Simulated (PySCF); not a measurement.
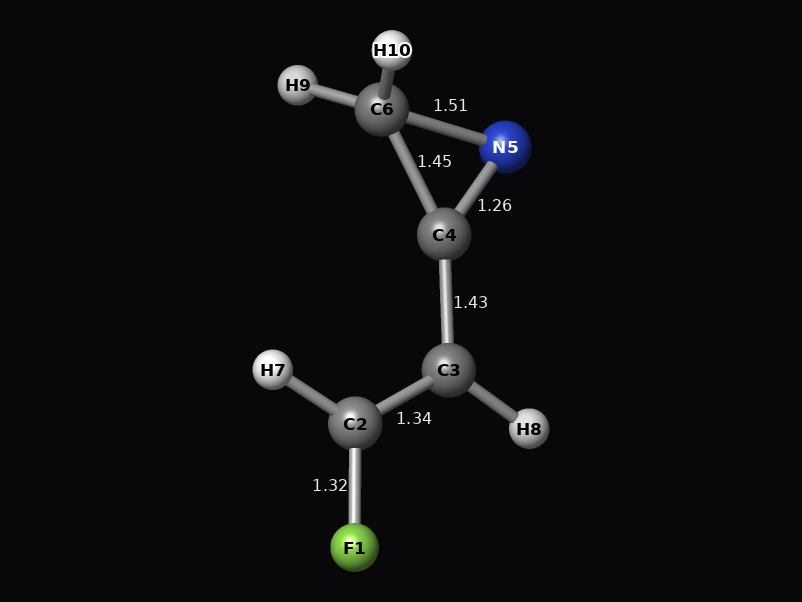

The numbers beside the sticks are distances in Å. Sticks don't show bond order. The computed structure is the end point of a PBE0-D3(BJ)/def2-SVP optimisation. No frequency run is at hand to confirm it as a minimum.

Which of the marked bonds are single, double, triple or aromatic?

F1–C2 single; C2–C3 double; C3–C4 single; C4–N5 double; C4–C6 single; N5–C6 single.

Write the SMILES.

F/C=C/C1=NC1

Timing: the PBE0-D3(BJ)/def2-SVP geometry optimisation behind this (10 atoms in its input) took 28 s of wall time on one thread of Arm Neoverse V1, with a peak memory of 0.42 GiB. The host was shared, so the time is rough.
